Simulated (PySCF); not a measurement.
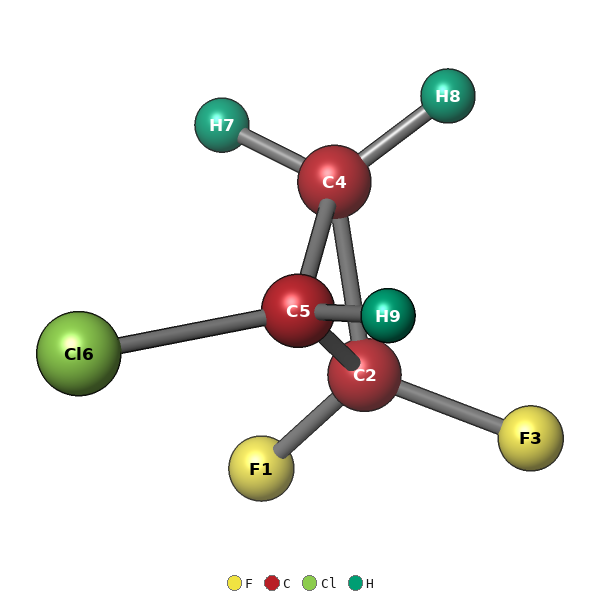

Computed geometry: GFN2-xTB optimisation. No frequency run is at hand to confirm it as a minimum. Electric field gradients from the ground-state density, PBE0/pcSseg-1 (PySCF 2.14.0), non-relativistic apart from any core potentials.

Give the largest field-gradient component, the quadrupole coupling constant and the asymmetry for 35Cl at Cl6 (Q = −81.7 mb).

```
atom  V_zz (a.u.)  e²qQ/h (MHz)     η
 Cl6        4.214         −80.9  0.00
```

Run time: the PBE0/pcSseg-1 NMR shielding run behind this (9 atoms in its input) took 9.9 s on one thread (processor not recorded).
